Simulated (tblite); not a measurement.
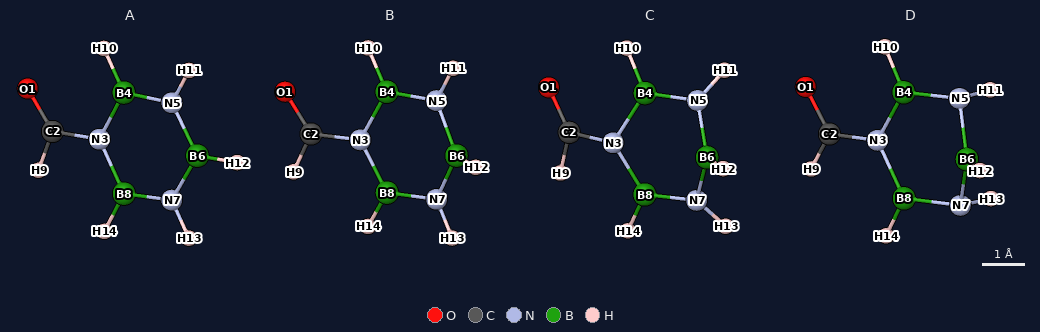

4 geometries from one relaxation of CH$_{6}$B$_{3}$N$_{3}$O, in shuffled order. Style: ball-and-stick. Shown at a tilt.

Level of theory: tblite, GFN2-xTB geometry optimisation, gas phase. 

> Put them in the order of the run, from the start to the converged end.

D, C, B, A. They are steps 0, 10, 17, 78, at +370.6 kJ/mol, +126.6 kJ/mol, +32.2 kJ/mol relative to the last. The energy falls by 370.6 kJ/mol in 78 geometry steps. The largest move after the best rigid fit is that of H13, 1.33 Å. By element the largest moves are H 1.33 Å, B 0.45 Å, N 0.25 Å, C 0.10 Å, O 0.08 Å. Among the contacts that change: N7–B8 1.535 → 1.406 Å, B4–N5 1.530 → 1.408 Å, B6–N7 1.533 → 1.420 Å, N3–B8 1.541 → 1.441 Å. Among the angles between lasting bonds that change: B4–N5–B6 108.5° → 124.0°, B4–N5–H11 106.1° → 117.8°, B8–N7–H13 107.5° → 118.2°. The run took 0.93 s on 1 thread of Intel(R) Xeon(R) Processor @ 2.50GHz, on a shared host.
